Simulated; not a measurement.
# Atomic motion in the optical modes of Tl₂Se

Tl₂Se, orthorhombic, space group Pmmn (No. 59). Drawn are two of the zone-centre modes. The arrows give direction and relative size of each atom's displacement. Modes computed with PBE by linear response (a plane-wave cutoff of 420 eV and 8 × 4 × 6 k-points), at the computed lattice constants.

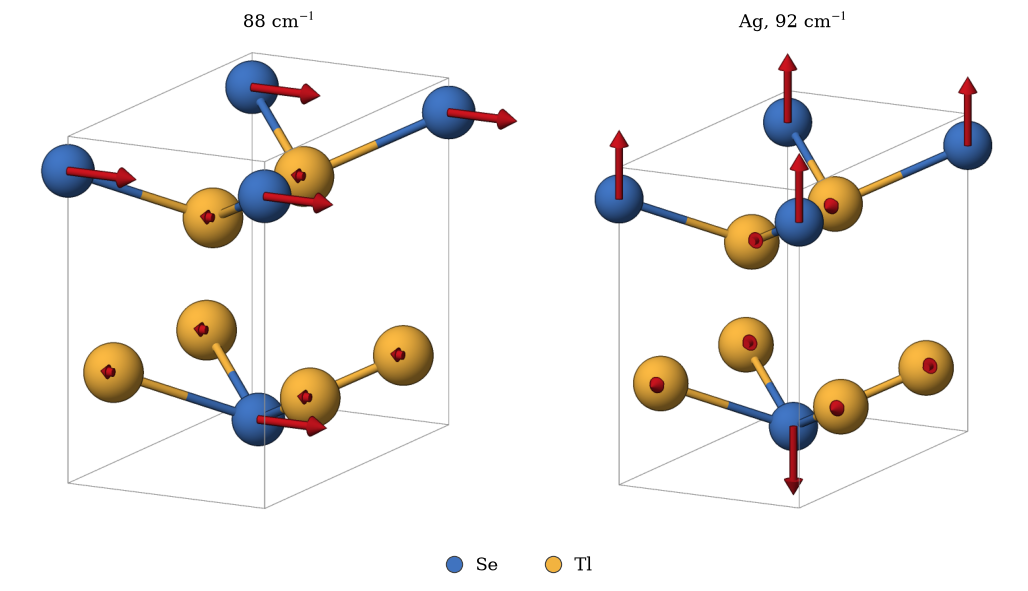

- The mode at 88 cm⁻¹: Se has 84 % of the kinetic energy. It absorbs infrared light.
- The Ag mode at 92 cm⁻¹: Se has 69 % of the kinetic energy. It absorbs no infrared light.
- For polar vibrations these are the transverse frequencies; the longitudinal partner, which the crystal's own electric field lifts, lies higher.

This is a hypothetical crystal: its structure was drawn up for calculations, not measured. Its layers are held together partly by dispersion forces, which PBE leaves out, so spacings and soft modes between them are uncertain.

The run (DFPT phonons, PBE, Tl2Se, 6 atoms, k-mesh 8×4×6, cutoff 420 eV) took 6.4 min on 4 threads of Arm Neoverse V2, shared host.
